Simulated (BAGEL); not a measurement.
**PBE0/6-31G(d) (density fitting with cc-pvqz-jkfit, spherical functions) run of C2F6 (hexafluoroethane)**

Aim: the energy change on altering one bond length of C2F6 (hexafluoroethane) at PBE0/6-31G* (density fitting with cc-pvqz-jkfit, spherical functions), from 2 runs. 

The calculation is run with BAGEL 1.2.2.

2 further runs of the same task are left out: 2 that didn't finish.

### Step 1. The molecule

C2F6 has 8 atoms, charge 0, and is taken as a singlet. As SMILES, `FC(F)(F)C(F)(F)F`. The coordinates come from a PBE0-D4/def2-TZVP relaxation.

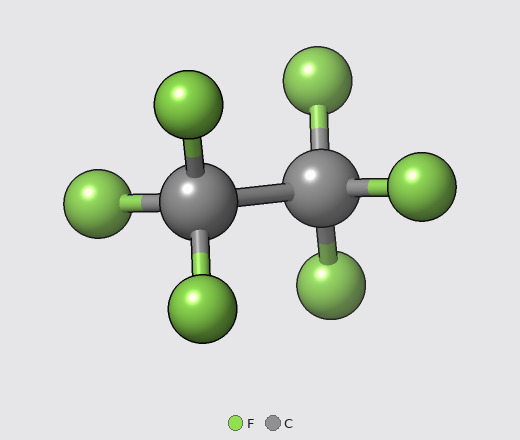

Viewed from a chosen angle; fluorine green, carbon grey.

### Step 2. A single-point energy at PBE0/6-31G(d) (density fitting with cc-pvqz-jkfit, spherical functions)

The input, calc.json:

```json
{ "bagel" : [

{
  "title" : "molecule",
  "basis" : "6-31gs.json",
  "df_basis" : "cc-pvqz-jkfit",
  "angstrom" : "true",
  "geometry" : [
    { "atom" : "F", "xyz" : [    1.065570,   -0.767260,    1.152000 ] },
    { "atom" : "C", "xyz" : [    0.662650,   -0.397300,   -0.054910 ] },
    { "atom" : "F", "xyz" : [    1.596070,    0.361280,   -0.610920 ] },
    { "atom" : "F", "xyz" : [    0.478560,   -1.476610,   -0.801220 ] },
    { "atom" : "C", "xyz" : [   -0.662670,    0.397270,    0.054890 ] },
    { "atom" : "F", "xyz" : [   -0.477000,    1.479670,    0.796360 ] },
    { "atom" : "F", "xyz" : [   -1.068680,    0.762200,   -1.152500 ] },
    { "atom" : "F", "xyz" : [   -1.594500,   -0.359250,    0.616310 ] }
  ]
},
{ "title" : "ks", "xc_func" : "pbe0" },
{ "title" : "print", "file" : "orbitals.molden", "orbitals" : "true" }

]}
```

The basis set 6-31G* is read from a file made from the Basis Set Exchange's data (not shown).

Started as:

```console
$ BAGEL_NUM_THREADS=1 BAGEL calc.json > calc.out
```

Standard output:

```text
* using 1 threads per process

  ===============================================================
  ===============================================================

  *** Geometry ***

  { "atom" : "F", "xyz" : [      2.013635,     -1.449911,      2.176964 ] },
  { "atom" : "C", "xyz" : [      1.252227,     -0.750788,     -0.103765 ] },
  { "atom" : "F", "xyz" : [      3.016135,      0.682720,     -1.154471 ] },
  { "atom" : "F", "xyz" : [      0.904347,     -2.790388,     -1.514086 ] },
  { "atom" : "C", "xyz" : [     -1.252265,      0.750731,      0.103727 ] },
  { "atom" : "F", "xyz" : [     -0.901399,      2.796171,      1.504902 ] },
  { "atom" : "F", "xyz" : [     -2.019513,      1.440349,     -2.177909 ] },
  { "atom" : "F", "xyz" : [     -3.013168,     -0.678884,      1.164657 ] },

  Number of auxiliary basis functions:      848

  Since a DF basis is specified, we compute 2- and 3-index integrals:
    o Being stored without compression. Storage requirement is 0.085 GB

  Number of basis functions:      112
  Number of electrons      :       66

    * METHOD: MOLECULE                             1.33

  *** Kohn-Sham DFT ***

    * Removing 17414 points whose weight is below 1.00e-10
    * Grid points: 101834

  === Nuclear Repulsion ===
   464.0424118591

       - DIIS with orbital gradients will be used.

  === KS iteration (pbe0 / 6-31gs.json) ===
      0       -625.21506093          0.13315629           1.14
      1       -651.63739176          0.17379767           0.98
      2       -639.32749699          0.18332027           0.95
      3       -670.40609454          0.07309846           0.98
      4       -674.39737521          0.01489129           1.23
      5       -674.61683649          0.00219709           1.13
      6       -674.62064427          0.00065760           0.93
      7       -674.62093017          0.00026935           0.96
      8       -674.62098510          0.00007611           1.01
      9       -674.62098857          0.00003649           1.10
     10       -674.62098965          0.00000427           1.21
     11       -674.62098966          0.00000253           1.00
     12       -674.62098966          0.00000118           0.84
     13       -674.62098966          0.00000031           1.03
     14       -674.62098966          0.00000003           1.09
     15       -674.62098966          0.00000002           1.00
     16       -674.62098966          0.00000001           0.92
    * SCF iteration converged.

    * Permanent dipole moment:
           (    0.000050,     0.000071,     0.000061) a.u.

    * METHOD: KS                                  18.54

    * METHOD: PRINT                                0.03

  ===============================================================
```

It took 23 s on 1 thread of Intel Xeon 6975P-C (Granite Rapids), shared host; peak memory 0.6 GiB.

### Step 3. The distorted shape at the same level

The input, input.json:

```json
{ "bagel": [

{
  "title": "molecule",
  "basis": "6-31gs.json",
  "df_basis": "cc-pvqz-jkfit",
  "angstrom": true,
  "geometry": [
    { "atom": "F", "xyz": [    1.157617,   -0.227594,    1.525163 ] },
    { "atom": "C", "xyz": [    0.754697,    0.142366,    0.318253 ] },
    { "atom": "F", "xyz": [    1.688117,    0.900946,   -0.237757 ] },
    { "atom": "F", "xyz": [    0.478560,   -1.476610,   -0.801220 ] },
    { "atom": "C", "xyz": [   -0.570623,    0.936936,    0.428053 ] },
    { "atom": "F", "xyz": [   -0.384953,    2.019336,    1.169523 ] },
    { "atom": "F", "xyz": [   -0.976633,    1.301866,   -0.779337 ] },
    { "atom": "F", "xyz": [   -1.502453,    0.180416,    0.989473 ] }
  ]
},
{ "title": "ks", "xc_func": "pbe0" },
{ "title": "print", "file": "orbitals.molden", "orbitals": true }

]}
```

The basis set 6-31G* is read from a file made from the Basis Set Exchange's data (not shown).

Started as:

```console
$ BAGEL_NUM_THREADS=1 BAGEL input.json > input.out
```

Standard output:

```text
* using 1 threads per process

  ===============================================================
  ===============================================================

  *** Geometry ***

  { "atom" : "F", "xyz" : [      2.187579,     -0.430090,      2.882140 ] },
  { "atom" : "C", "xyz" : [      1.426171,      0.269033,      0.601411 ] },
  { "atom" : "F", "xyz" : [      3.190079,      1.702541,     -0.449296 ] },
  { "atom" : "F", "xyz" : [      0.904347,     -2.790388,     -1.514086 ] },
  { "atom" : "C", "xyz" : [     -1.078321,      1.770552,      0.808903 ] },
  { "atom" : "F", "xyz" : [     -0.727456,      3.815992,      2.210078 ] },
  { "atom" : "F", "xyz" : [     -1.845569,      2.460170,     -1.472733 ] },
  { "atom" : "F", "xyz" : [     -2.839225,      0.340937,      1.869833 ] },

  Number of auxiliary basis functions:      848

  Since a DF basis is specified, we compute 2- and 3-index integrals:
    o Being stored without compression. Storage requirement is 0.085 GB

  Number of basis functions:      112
  Number of electrons      :       66

    * METHOD: MOLECULE                             1.20

  *** Kohn-Sham DFT ***

    * Removing 16487 points whose weight is below 1.00e-10
    * Grid points: 102761

  === Nuclear Repulsion ===
   440.5641253461

       - DIIS with orbital gradients will be used.

  === KS iteration (pbe0 / 6-31gs.json) ===
      0       -602.85583159          0.12393225           1.02
      1       -455.54199711          0.15536955           1.04
      2       -459.95778941          0.16497893           1.07
      3       -607.74185618          0.15504054           1.08
      4       -652.48408264          0.09064538           0.92
      5       -639.99337386          0.14157810           1.08
      6       -645.39619710          0.10842840           1.02
      7       -508.08450067          0.19347867           0.85
      8       -672.16719109          0.04456183           1.01
      9       -667.19440534          0.08764138           0.87
     10       -674.18678510          0.01893271           0.86
     11       -674.43091126          0.00871293           0.95
     12       -674.48421062          0.00469060           0.86
     13       -674.50533040          0.00088381           0.76
     14       -674.50575456          0.00042123           0.97
     15       -674.50587185          0.00008528           0.92
     16       -674.50587723          0.00003111           0.86
     17       -674.50587793          0.00001709           0.77
     18       -674.50587815          0.00000814           0.81
     19       -674.50587820          0.00000241           0.74
     20       -674.50587820          0.00000077           0.91
     21       -674.50587820          0.00000028           0.78
     22       -674.50587820          0.00000010           0.95
     23       -674.50587820          0.00000004           0.91
     24       -674.50587820          0.00000003           1.06
     25       -674.50587820          0.00000003           1.08
     26       -674.50587820          0.00000001           1.03
    * SCF iteration converged.

    * Permanent dipole moment:
           (   -0.123821,    -0.820221,    -0.562235) a.u.

    * METHOD: KS                                  25.89

    * METHOD: PRINT                                0.03

  ===============================================================
```

Wall time 29 s (1 thread of Intel Xeon 6975P-C (Granite Rapids), shared host); peak memory 0.61 GiB.

### Step 4. What came out

Level: PBE0/6-31G* (density fitting with cc-pvqz-jkfit, spherical functions).

| quantity | value |
| --- | --- |
| first shape: total energy | -674.62099 Eh |
| first shape: dipole moment | 0.00 D |
| first shape: HOMO energy | -10.76 eV |
| first shape: LUMO energy | 2.98 eV |
| first shape: HOMO–LUMO gap | 13.74 eV |
| distorted shape: total energy | -674.50588 Eh |
| distorted shape: dipole moment | 2.55 D |
| distorted shape: HOMO energy | -9.81 eV |
| distorted shape: LUMO energy | -3.38 eV |
| distorted shape: HOMO–LUMO gap | 6.43 eV |
| energy change with the C2–F4 bond stretched from 1.325 to 1.988 Å | 3.132 eV |

What this shows: With the C2–F4 bond stretched from 1.325 to 1.988 Å the energy rises by 3.13 eV (302 kJ/mol). The first shape isn't relaxed at this level, so the change isn't measured from a minimum.
